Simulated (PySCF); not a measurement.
**C8H15P (SMILES CCCPC1=CCCC1): density, localisation and related maps**

Input file:

```
{"job": {"kind": "nmr", "xc": "PBE0", "basis": "pcSseg-1"}, "charge": 0, "multiplicity": 1}
C     -3.856168     0.917910     0.309175
C     -2.977439    -0.095276    -0.414175
C     -1.495682     0.202296    -0.211976
P     -0.435237    -1.005684    -1.163657
C      1.162264    -0.620819    -0.393463
C      1.907923    -1.422893     0.360052
C      3.227549    -0.805756     0.711529
C      3.047316     0.667036     0.308999
C      1.885189     0.667284    -0.695367
H     -4.908226     0.691823     0.151925
H     -3.656978     0.901689     1.378901
H     -3.662030     1.922757    -0.060432
H     -3.203926    -0.080181    -1.483096
H     -3.198730    -1.100564    -0.046439
H     -1.268674     1.204643    -0.587564
H     -1.233724     0.166960     0.849203
H     -0.703207    -2.103556    -0.335500
H      1.645451    -2.419017     0.674121
H      4.022448    -1.283447     0.130470
H      3.475186    -0.922272     1.767677
H      3.955258     1.094642    -0.112293
H      2.770762     1.254200     1.186028
H      1.244083     1.543134    -0.588660
H      2.244858     0.644855    -1.727903
```

Run with:

```sh
OMP_NUM_THREADS=1 python probes_run.py task.json out
```

Geometry: GFN2-xTB.

Level of theory: PBE0/pcSseg-1, SCF density, gas phase, non-relativistic (PySCF).

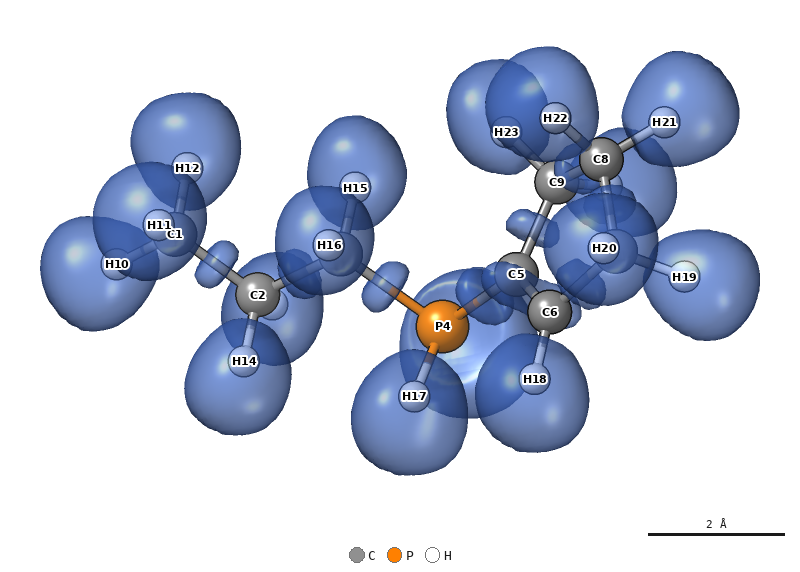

Figure 1. Isosurface of the electron localisation function at 0.85 (blue), seen at a tilt. Only the valence region is drawn (cores and ρ < 0.01 e/Å³ removed).

Question: Describe the localisation domains.

Answer: At this value the surface marks out seven regions between bonded C–C atoms (shared pairs), two regions between bonded C–P atoms (shared pairs), 15 regions around hydrogen nuclei and one lobe on P, pointing away from the bonds (lone pairs). Profiles from the grid: C–C (1.33 Å): the ELF peaks at about 0.90 between the atoms: a short, multiple covalent bond. C–P (1.81 Å): the ELF peaks at about 0.95 between the atoms (localised, covalent bonding).

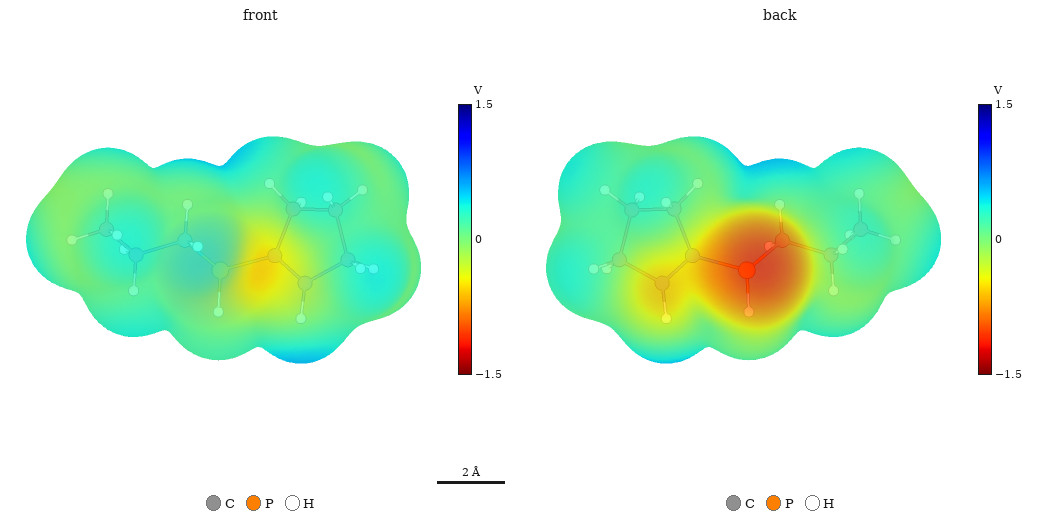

Figure 2. The electrostatic potential painted on the density surface at 0.001 e/bohr³, seen from the front and from behind; red is negative and blue positive.

Question: Which sites attract a positive test charge, and which a negative one?

Answer: A positive charge is drawn to the negative regions and a negative charge to the positive ones. The most negative region (about −1.1 V) lies over P4, the most positive (about +0.5 V) over H15, H18 and H23.

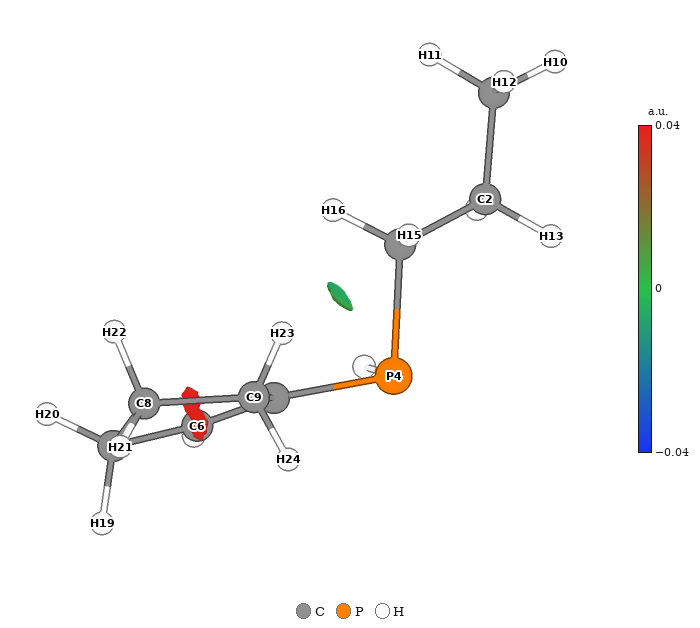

Figure 3. Non-covalent interaction (NCI) plot: the surface where the reduced density gradient is 0.4, for densities under 0.05 a.u., coloured by sign(λ₂)ρ; seen at an oblique angle.

Question: Identify the weak interactions.

Answer: Between H23 and C9 on one side and H15 and C3 on the other: a weak contact (green); inside the ring or cage of C5, C6, C7, C8 and C9: steric crowding (red).

Time and hardware: the PBE0/pcSseg-1 NMR shielding run behind this (24 atoms in its input) took 51 s on one thread (processor not recorded).
